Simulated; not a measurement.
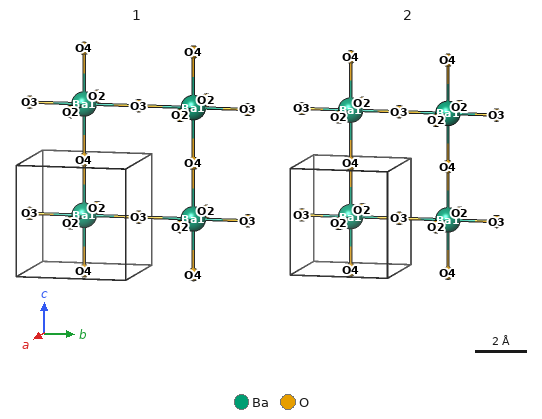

Two geometries of solid BaO$_{3}$ (a generated structure, set up in P4/mmm) (coarse preliminary run), drawn at one scale. One is the start of a relaxation, the other its converged end. The picture is a ball-and-stick view of the cell of the calculation, repeated 1 × 2 × 2 with one cell outlined, seen slightly off an axis.

The calculation used DFT PBE, scalar-relativistic, plane waves, PAW. Settings: plane-wave cutoff 420 eV; k-point mesh 4 × 4 × 4; occupations gaussian; smearing width 0.1 eV; no spin polarisation; cell and atoms relaxed; force threshold 0.04 eV/Å; at most 70 steps.

### Which one is relaxed?

Structure 1 is the relaxed one. The atoms keep their places relative to the cell (all moves are under 0.005 Å). The drawn cell changes as follows: a = b 3.947 → 4.430 Å (+12.2 %), c 4.242 → 4.434 Å (+4.5 %); the volume changes by +31.6 %. Among the contacts that change: Ba1–O2 1.974 → 2.215 Å, Ba1–O4 2.121 → 2.217 Å. The space group (tolerance 0.01 Å) goes from P4/mmm (No. 123) to Pm-3m (No. 221). After 6 accepted moves (8 points after the start) the energy has fallen by 222 meV per atom. All forces vanish by symmetry, so only the cell relaxes. Pressure: 18.41 GPa at the start and 0.22 GPa at the end. At 2 points the geometry stayed and the basis and grid were re-selected for the new cell (energy shift of 29.9 meV per atom at most each time).

Limits of the set-up: the k-point mesh is coarse for a cell with partly filled bands.

The PBE cell relaxation behind this (4 atoms in its input) needed 26 s on one thread of Intel Xeon Platinum 8259CL (Skylake/Cascade Lake), with a peak memory of 0.47 GiB. Launch command: `dft run input.yaml --threads 1 --pin off --max-ram 2048MiB --backend cpu --events-out ev --progress --plain --runs-dir out`. The host was shared with other jobs. The program was a development build.
